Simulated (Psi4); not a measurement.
# FHSb (SMILES [F][SbH]), run twice

Aim: energy and gradient of FHSb at UMP3/def2-SV(P) (core potential).

The calculation is run with Psi4 1.11.

## 1. Starting point

FHSb: 3 atoms, total charge 0, spin state doublet. As SMILES, `[F][SbH]`. The shape is that of a PBE0-D4/def2-TZVP optimisation.

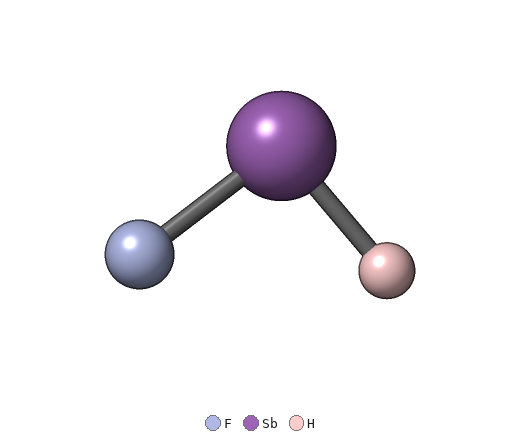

Viewed from a chosen angle; fluorine light blue, antimony purple, hydrogen pink.

## 2. Try one

File fhsb.py:

```python
import psi4

psi4.set_memory(1600000000)
psi4.set_num_threads(1)
psi4.core.set_output_file('psi4.out', False)

mol = psi4.geometry("""
1 2
F     -1.56129172     2.07926565    -0.64477455
Sb    -0.61189332    -1.41975124    -0.48358092
H      2.15239806    -0.78177970     1.10322211
units bohr
no_reorient
no_com
""")

psi4.set_options({
    'basis': 'def2-SV(P)',
    'reference': 'uhf',
    'scf_type': 'pk',
    'mp_type': 'conv',
})

e, wfn = psi4.gradient('mp3', return_wfn=True)
print('gradient / Eh bohr^-1')
print(e.np.round(6))
print(f'energy = {wfn.energy():.10f} Eh')
for k, v in sorted(psi4.core.scalar_variables().items()):
    print(f'{k:45s} {v:18.10f}')
```

Command:

```sh
python fhsb.py
```

stdout:

```text
qcelemental.exceptions.ValidationError: Inconsistent or unspecified chg/mult: sys chg: None, frag chg: [1.0], sys mult: None, frag mult: [2]
```

Wall time 1 s (1 thread of AMD EPYC 7B13 (Zen 3), shared host); peak memory 0.13 GiB.

## 3. What went wrong

The input was rejected.

The log says `qcelemental.exceptions.ValidationError: Inconsistent or unspecified chg/mult: sys chg: None, frag chg: [1.0], sys mult: None, frag mult: [2]`. The fault: charge and multiplicity as typed don't fit the electron count or the species meant. To mend it: charge 0 in place of 1.

## 4. Second attempt

File fhsb.py:

```python
import psi4

psi4.set_memory(1600000000)
psi4.set_num_threads(1)
psi4.core.set_output_file('run.log', False)

m = psi4.geometry("""
0 2
F     -1.56129172     2.07926565    -0.64477455
Sb    -0.61189332    -1.41975124    -0.48358092
H      2.15239806    -0.78177970     1.10322211
units bohr
no_reorient
no_com
""")

options = {'basis': 'def2-SV(P)', 'reference': 'uhf', 'scf_type': 'pk', 'mp_type': 'conv'}
psi4.set_options(options)

e_tot = psi4.gradient('mp3')
print('gradient / Eh bohr^-1')
print(e_tot.np.round(6))
```

Command:

```sh
python fhsb.py
```

run.log (excerpt; [...] marks lines left out):

```text
[...]
    !!!  WARNING: ECP capability is in beta. Please check occupations closely.  !!!
[...]
  Running in c1 symmetry.
[...]
  Nuclear repulsion =   65.913226851278438
[...]
   @UHF iter   5:  -339.18739106203407   -1.58172e-04   6.62928e-05 DIIS
[...]
   @UHF iter  20:  -339.18741788442748    6.25278e-13   1.78559e-10 DIIS
[...]
   @S^2 Observed:                7.641791697E-01
[...]
	MP3 Total Energy (a.u.)            :  -339.48925608886657
[...]
```

The script printed:

```text
gradient / Eh bohr^-1
[[ 0.003313 -0.011048  0.000682]
 [ 0.001827  0.011835  0.002227]
 [-0.005139 -0.000788 -0.002909]]
```

It took 4.2 s on 1 thread of AMD EPYC 7B13 (Zen 3), shared host; peak memory 0.22 GiB.

## 5. Outcome

At UMP3/def2-SV(P) (core potential):

| quantity | value |
| --- | --- |
| total energy | -339.48926 Eh |
| HOMO energy (Hartree–Fock orbitals) (highest over α and β) | -9.01 eV |
| LUMO energy (Hartree–Fock orbitals) (lowest over α and β) | 0.46 eV |
| correlation energy | -301.8 mEh |
| ⟨S²⟩ | 0.764 |
| largest force on an atom | 0.626 eV/Å |

**Reading.** The largest force is 0.63 eV/Å: the shape isn't a stationary point for this species at this level.
